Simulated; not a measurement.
# Thickness series of a Mo/GaN/ZrN junction, part 4 of 7

Aim: the conductance of Mo/GaN/ZrN junctions as the barrier thickens. The lower electrode is Mo bcc(001), the upper one ZrN rock salt(001); the barrier is GaN zinc blende(001) (Ga and N faces). In the first transport cell, after relaxation, the nearest pair of electrode and barrier is Mo–Ga at 2.81 Å, at a slant, at the lower face and Zr–N at 2.22 Å, at a slant, at the upper one. All share a net of side 3.184 Å, which strains the lower electrode by +1.1 %, the upper one by -2.1 % and the barrier by -1.0 %, against typed lattice constants near PBE's. The first steps treat the bulk electrodes alone.

PBE DFT, plane waves, PAW files (the session's first sound run).

So far. Step 4 (Relaxing the interfaces): The largest force component on a free atom ends at 0.034 eV/Å. At one or more of this run's solves the program warned of density in the dipole ramp over its bound, where dipole, forces and levels can be off.

### Step 5. Transmission over a wide range of energy

This step: PBE DFT, plane waves, PAW files; ballistic transmission by layer matching between semi-infinite leads.

System of this step: Mo/GaN/ZrN. The cell holds 43 atoms: 11 Mo, 4 Ga, 16 N and 12 Zr. Cell: a = 3.184 Å, b = 3.184 Å, c = 66.836 Å, α = 90.0°, β = 90.0°, γ = 90.0°. Regions: left electrode, 11 atoms (11 Mo); barrier, 8 atoms (4 Ga and 4 N); right electrode, 24 atoms (12 N and 12 Zr). Vacuum lies along c.

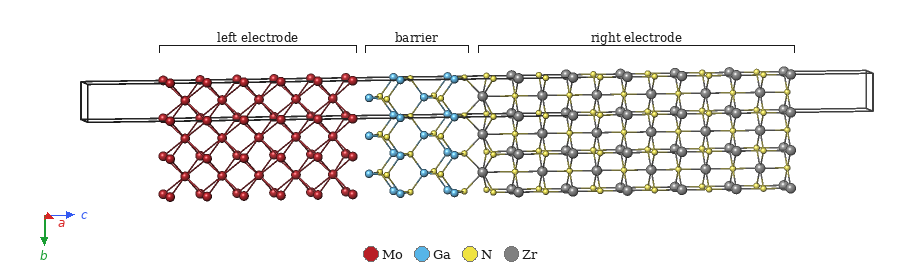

The cell of this step (molybdenum red, gallium blue, nitrogen yellow, zirconium grey). 1×3×1 cells are drawn. Some periodic images of atoms are drawn too.

The relaxed core is set between ideal electrode layers (this cell holds 8 atomic planes between the electrodes; where that differs from the relaxed slab, whole periods were copied in or cut out without a new relaxation), which the solver continues as semi-infinite leads. A wide energy window on a coarse mesh (10×10) shows where the Fermi level lies against the barrier's bands; the projected density of states shows how far the metals' states reach in.

input.yaml

```yaml
crystal:
  lattice:
    - [3.184, 0.0, 0.0]
    - [0.0, 3.184, 0.0]
    - [0.0, 0.0, 66.8355975348]
  atoms:
    - { symbol: Mo, position: [0.0, 0.0, 0.1047346064] }
    - { symbol: Mo, position: [0.5, 0.5, 0.1282570745] }
    - { symbol: Mo, position: [0.0, 0.0, 0.1517795426] }
    - { symbol: Mo, position: [0.5, 0.5, 0.1753020108] }
    - { symbol: Mo, position: [0.0, 0.0, 0.1988244789] }
    - { symbol: Mo, position: [0.5, 0.5, 0.222346947] }
    - { symbol: Mo, position: [0.0, 0.0, 0.2458694152] }
    - { symbol: Mo, position: [0.5, 0.5, 0.2693918833] }
    - { symbol: Mo, position: [0.0, 0.0, 0.2929143514] }
    - { symbol: Mo, position: [0.5, 0.5, 0.3164368196] }
    - { symbol: Mo, position: [0.0, 0.0, 0.3373393636] }
    - { symbol: Ga, position: [0.5, 0.5, 0.3625583203] }
    - { symbol: "N", position: [0.0, 0.5, 0.3807938911] }
    - { symbol: Ga, position: [0.0, 0.0, 0.3980674823] }
    - { symbol: "N", position: [0.5, 0.0, 0.4151873684] }
    - { symbol: Ga, position: [0.5, 0.5, 0.4325031511] }
    - { symbol: "N", position: [0.0, 0.5, 0.4495398199] }
    - { symbol: Ga, position: [0.0, 0.0, 0.4669348614] }
    - { symbol: "N", position: [0.5, 0.0, 0.4839659803] }
    - { symbol: "N", position: [0.0, 0.0, 0.5165667811] }
    - { symbol: Zr, position: [0.5, 0.5, 0.50720739] }
    - { symbol: "N", position: [0.5, 0.5, 0.5485958343] }
    - { symbol: Zr, position: [0.0, 0.0, 0.5485958343] }
    - { symbol: "N", position: [0.0, 0.0, 0.5832627902] }
    - { symbol: Zr, position: [0.5, 0.5, 0.5832627902] }
    - { symbol: "N", position: [0.5, 0.5, 0.6179297462] }
    - { symbol: Zr, position: [0.0, 0.0, 0.6179297462] }
    - { symbol: "N", position: [0.0, 0.0, 0.6525967021] }
    - { symbol: Zr, position: [0.5, 0.5, 0.6525967021] }
    - { symbol: "N", position: [0.5, 0.5, 0.687263658] }
    - { symbol: Zr, position: [0.0, 0.0, 0.687263658] }
    - { symbol: "N", position: [0.0, 0.0, 0.721930614] }
    - { symbol: Zr, position: [0.5, 0.5, 0.721930614] }
    - { symbol: "N", position: [0.5, 0.5, 0.7565975699] }
    - { symbol: Zr, position: [0.0, 0.0, 0.7565975699] }
    - { symbol: "N", position: [0.0, 0.0, 0.7912645258] }
    - { symbol: Zr, position: [0.5, 0.5, 0.7912645258] }
    - { symbol: "N", position: [0.5, 0.5, 0.8259314818] }
    - { symbol: Zr, position: [0.0, 0.0, 0.8259314818] }
    - { symbol: "N", position: [0.0, 0.0, 0.8605984377] }
    - { symbol: Zr, position: [0.5, 0.5, 0.8605984377] }
    - { symbol: "N", position: [0.5, 0.5, 0.8952653936] }
    - { symbol: Zr, position: [0.0, 0.0, 0.8952653936] }
kpoints:
  mp_grid: { grid: [8, 8, 1] }
scf:
  occupations: { method: fermi_dirac, width: 0.1 }
  max_iter: 150
hamiltonian:
  xc: pbe
output:
  transmission:
    kmesh: [10, 10]
    e_range: [-2.5, 2.5]
    de: 0.1
    leads: [[4, 5], [31, 33]]
  dos: { projected: true, e_range: [-6, 5], de: 0.05 }
  write_potential: true
  write_density: true
  volumetric_format: npy
  elf: true
```

The run is started by

```sh
dft run input.yaml --threads 4 --pin off --max-ram 10240MiB --backend cpu --events-out ev --progress --plain --runs-dir out
```

Numbers of over 12 decimals in the logs are rounded to 6 here.

Log:

```text
[...]
Crystal: 43 atoms, lattice volume = 677.570 Å³
Basis set: ecut = 420 eV, 13311 PW (Γ)
Bands: 258, of which v1, the nominal top of the filled ones, is band 215 counted from 1 (214 counted from 0)
Symmetry: 4 space group operations
[...]
k-points: 25 of 64
[...]
SCF iter   1: F=—  HF=-126039.095856 eV  |F-HF|=—  |Δ(HF+E_count)|=         —  Δρ=1.29e-2  dr2=2.09e2  ethr=1.77e-3  ⟨swp⟩=8.5  Hψ=29059  notcnv=0  defer=16
[...]
SCF iter  12: F=-126038.443629 eV  HF=-126038.443629 eV  |F-HF|=1.06e-8  |Δ(HF+E_count)|=   7.35e-9  Δρ=7.59e-7  dr2=1.45e-8  ethr=2.33e-11  ⟨swp⟩=9.8  Hψ=18025  notcnv=0
SCF 1 converged in 12 iterations: F = -126038.443629 eV  dr2 = 1.45e-8
[...]
transmission: 238 of 2376 steps passed
transmission: 476 of 2376 steps passed
[...]
transmission: 2376 of 2376 steps passed
WARN: The output density's exchange-correlation potential varies sharply where the density is thin. Do not read a vacuum level from v_tot or v_xc, or from such a field of the output density. On a cell that repeats whose density bears no net charge and no dipole along the vacuum's axis use v_es (v_loc + v_h of the components); under efield.dipole_correction with no amplitude use v_es + v_field, which holds any externa [...]
SCF converged after 12 iterations
Free energy (F): -126038.443629 eV
[...]
Internal energy: -126037.846334 eV  (E = F + TS)
E sigma→0 (E₀):  -126038.144981 eV
Entropy (-TS):   -0.597295 eV (-13.891 meV/atom)
Fermi energy:    13.719947 eV
[...]
--- Band table (eV; the first three rows and the last of 25) ---
  k-point 0: bands = [... 211 lower, 12.6768, 12.6794, 12.8297, 12.8852, 12.9598, 12.9603, 12.9848, 13.0495, ... 39 higher]
  k-point 1: bands = [... 211 lower, 12.9245, 12.9933, 13.0951, 13.1299, 13.2548, 13.2827, 13.3827, 13.4630, ... 39 higher]
  k-point 2: bands = [... 211 lower, 13.3849, 13.4382, 13.6151, 13.6428, 13.8564, 13.8854, 14.0075, 14.0790, ... 39 higher]
  k-point 24: bands = [... 211 lower, 13.0399, 13.4461, 13.6168, 13.6222, 13.8510, 14.3308, 14.3993, 14.4634, ... 39 higher]
--- Transmission ---
  basis      : 89 plane waves across, 66 finite elements along
  points     : 36, standing for a mesh of 10 x 10
  energies   : 51 from -2.500000 to 2.500000 eV about the Fermi level, 0.100000 eV apart; the leads are filled to 0.000000 eV, and channels, transmission and decay are at 0.000000 eV
  crystal 0  : Mo1, at the sites [4, 5], period 1.5721 Å, over 15.72 Å; its Hamiltonian steps by up to 56.6 meV: too much for a lead, lay more layers or, if its atoms are ordered, name the step of that order
    offset         : up to 0.0000 Å between an atom of the period and one for which it stands
    channels       : 1.700000e0 a spin
    conductance    : none, the energies end too early or step too widely for 300 K: set another output.transmission.e_range or a lower de, or, where they end at an eighth of basis.ecutwfc, a higher one
    slowest decay  : 0.0563 /Å at (0.2000, 0.5000)
  crystal 1  : N1Zr1, at the sites [31, 33], period 2.3170 Å, over 25.49 Å; its Hamiltonian steps by up to 9.5 meV
[...]
channels       : 1.280000e0 a spin
[...]
slowest decay  : 0.2062 /Å at (0.0000, 0.3000)
  junction   : crystal 0 to crystal 1, 14.77 to 46.39 Å
    transmission   : 5.608004e-3 a spin
[...]
```

It took 11 min on 4 threads of Arm Neoverse V1, shared host; peak memory 6.5 GiB; 42 min of CPU time.

The column dr2 measures how far the density is from self-consistency, as an energy; F and HF (Harris–Foulkes) agree once it is small.

This step gave:

```yaml
free_energy: -126038.4436 eV
fermi_energy: 13.72 eV
level_to_which_the_leads_are_filled: 0 eV from the Fermi level
transmission_at_the_fermi_level_a_spin_zone_mean: 0.005608
channels_of_the_lower_lead: 1.7
channels_of_the_upper_lead: 1.28
potential_step_in_the_lower_lead: 56.6 meV
potential_step_in_the_upper_lead: 9.5 meV
```

One spin. Table of transmission, zone mean by energy, zero at the Fermi level:

```
energy (eV)  transmission, zone mean
      -2.50                  0.00103
      -2.10                   0.0106
      -2.00                   0.0159
      -1.70                   0.0166
      -1.30                   2.1e-4
      -1.00                   2.3e-4
      -0.70                  0.00845
      -0.60                   1.1e-4
      -0.20                  0.00209
       0.00                  0.00561
       0.10                   0.0108
       0.20                  0.00353
       0.60                  0.00118
       1.00                  0.00149
       1.30                  0.00119
       1.60                   0.0201
       1.70                  0.00454
       2.10                   0.0196
       2.50                   0.0284
```

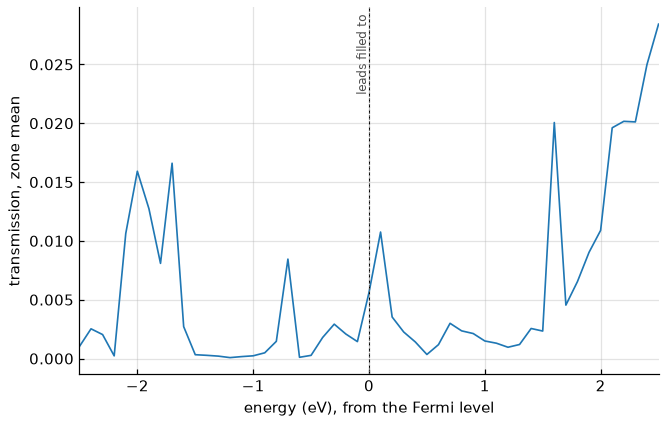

Transmission, zone mean, plotted against energy.

One spin. The open channels, zone mean by energy, zero at the Fermi level:

```
energy (eV)  lower lead  upper lead
    -2.5000        1.91        0.27
    -2.3000        1.95        0.31
    -2.0000        2.07        0.31
    -1.8000        3.19        0.59
    -1.5000        2.87        0.59
    -1.3000         2.2        0.71
    -1.0000        1.86        0.71
    -0.8000        1.74        0.95
    -0.5000        1.34        1.14
    -0.3000        1.54        1.16
     0.0000         1.7        1.28
     0.2000        2.18        1.56
     0.5000         2.3        1.36
     0.7000         2.5         1.8
     1.0000        3.06        1.76
     1.2000        2.86        1.56
     1.5000         2.6        1.73
     1.7000        2.63        1.93
     2.0000        2.42        2.14
     2.2000        2.76        2.34
     2.5000        2.28        2.46
```

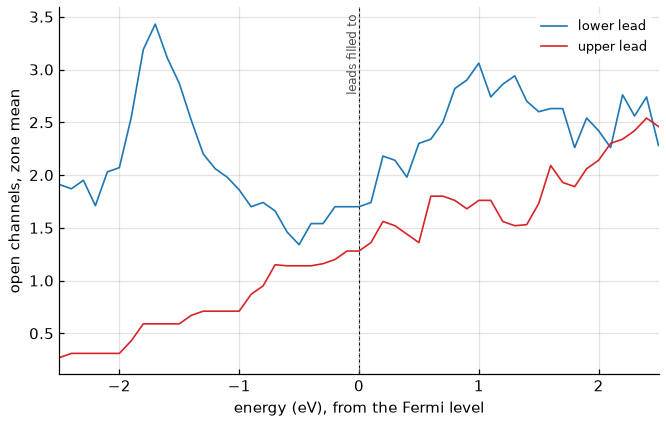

Open channels, zone mean, plotted against energy.

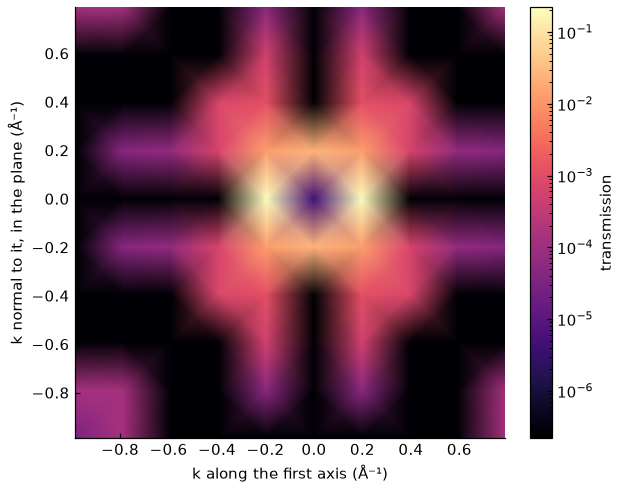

Transmission over k1 and k2. At 0.0000 eV from the Fermi level; zeros and values more than six decades under the largest are shown at that floor.

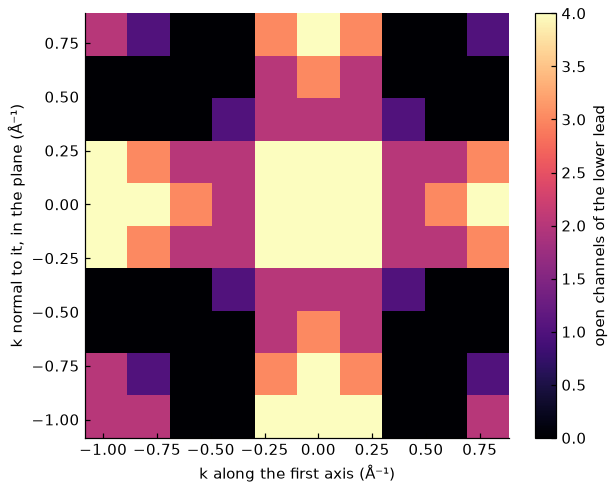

Open channels of the lower lead over k1 and k2. At 0.0000 eV from the Fermi level.

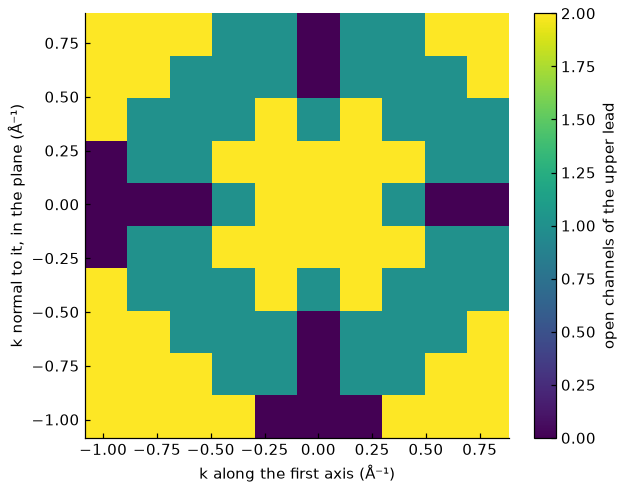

Open channels of the upper lead over k1 and k2. At 0.0000 eV from the Fermi level.

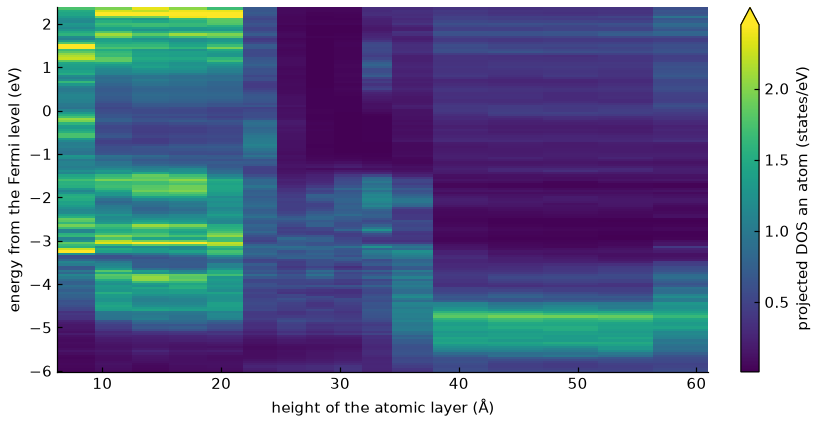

Projected DOS an atom over height of the atomic layer and energy from the Fermi level. Layers: Mo Mo Mo Mo Mo Mo Mo Mo Mo Mo Mo Ga N Ga N Ga N Ga N Zr N ZrN ZrN ZrN ZrN ZrN ZrN ZrN ZrN ZrN ZrN ZrN; projections on atoms miss part of the total, and the computed bands can run out at the top of the range; a column is the mean of 2 neighbouring layers, the last of those left over.

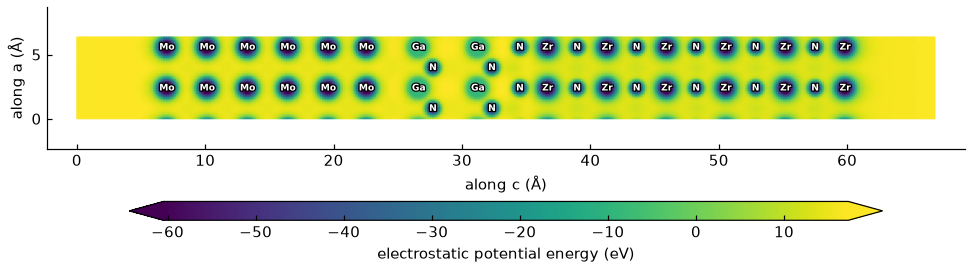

Electrostatic potential energy in the ca plane at fractional y = 0.000, with atoms of Mo and Ga and N and Zr within 0.2 Å of it. With pseudopotentials it is smooth inside the atoms' cores, unlike the true potential. The map starts off the cell's origin, so that atoms lie inside it.

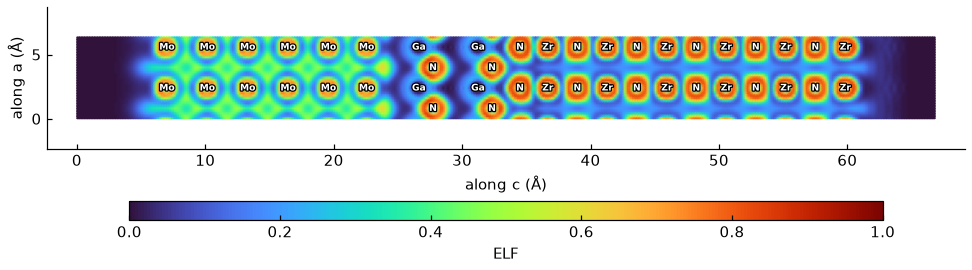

ELF in the ca plane at fractional y = 0.000, with atoms of Mo and Ga and N and Zr within 0.2 Å of it. It is the smooth field of the valence electrons, not physical close to the nuclei. The map starts off the cell's origin, so that atoms lie inside it.

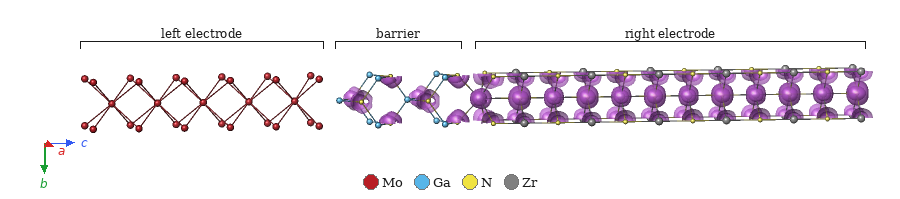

Surface of ELF = 0.78.

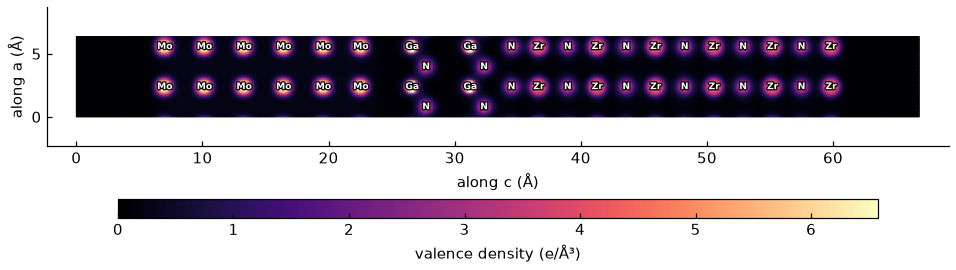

Valence density in the ca plane at fractional y = 0.000, with atoms of Mo and Ga and N and Zr within 0.2 Å of it. It is the smooth field of the valence electrons, not physical close to the nuclei. The map starts off the cell's origin, so that atoms lie inside it.

At the Fermi level the transmission is 0.0056, as a zone mean for one spin on this coarse mesh. At the Fermi level the layers of this cell's barrier hold from 0.0091 to 0.23 states an eV and atom. In the worse lead the potential repeats within 57 meV, which the program flags as too much for a lead, so G carries that doubt.

(Part 4 of 7 ends here.)

[Logs are printed without paths, hosts, clocks, repeated set-up lines and the standing remarks that a program may print on its own settings, such as how far it seeks lower states.]

[Hosts, paths, dates, database ids (printed as entryN), source tags and the programs' standing remarks are cut or masked in the printed files.]
